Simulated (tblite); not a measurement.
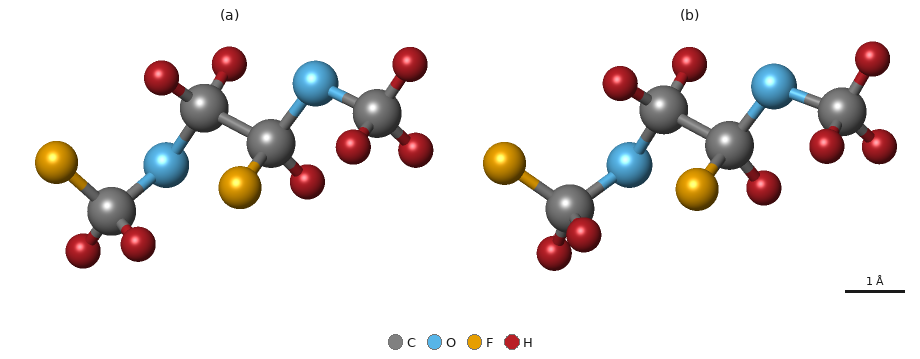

The structure of C$_{4}$H$_{8}$F$_{2}$O$_{2}$ before (left) and after (right) a relaxation, at one scale.

A ball-and-stick model, seen at a tilt.

Method: GFN2-xTB geometry optimisation, gas phase (tblite 0.8.0). 

### Summarise the run.

An F atom moves most after the best rigid fit: 0.46 Å. By element the largest moves are F 0.46 Å, H 0.30 Å, C 0.13 Å, O 0.09 Å. Among the contacts that change: C–O 1.414 → 1.373 Å, C–F 1.357 → 1.394 Å, C–O 1.440 → 1.416 Å, C–H 1.082 → 1.099 Å. Among the angles between lasting bonds that change: F–C–H 109.3° → 105.9°, O–C–F 107.6° → 110.7°, F–C–H 107.5° → 104.5°. The energy falls by 3.43 kcal/mol in 68 geometry steps.

Time and hardware: the GFN2-xTB geometry optimisation behind this (16 atoms in its input) took 0.6 s of wall time on one thread of Arm Neoverse N1, with a peak memory of 0.18 GiB. The host was shared with other jobs.
